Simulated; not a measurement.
# How bonds meet in 80SiO₂–20Na₂O (mol %) glass

An 80SiO₂–20Na₂O (mol %) glass at 2.38 g/cm³. 90 atoms were melted at 4500 K with the pair potential of Pedone and co-workers (2006) and cooled to 300 K at 10 K/ps; the structure is a snapshot at 300 K. The density is an input, not a result.

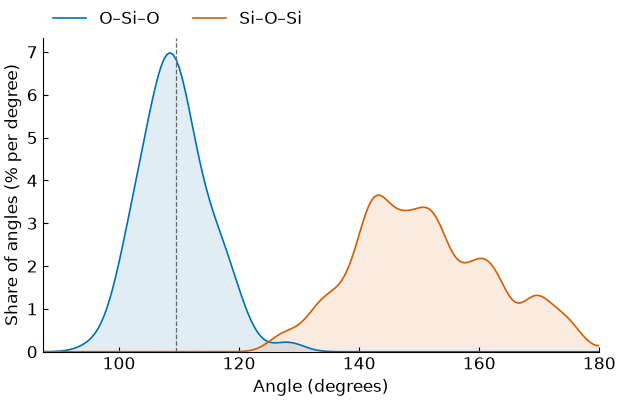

The O–Si–O angles average 109.3° with a standard deviation of 5.6°; every Si atom has four neighbours, and a regular tetrahedron has 109.5° (dashed). The Si–O–Si angles average 150.8° with a standard deviation of 11.3°. The order is thus within the units; the joints between them vary far more. The curves are smoothed by 2.5°.

Unless a measurement is named, the values are calculated.

Cost of the run (SCF, PBE, Na2Si4O9, 90 atoms, k-mesh 1×1×1, cutoff 420 eV): 14 s of wall time on 4 threads of Arm Neoverse V2, shared host.
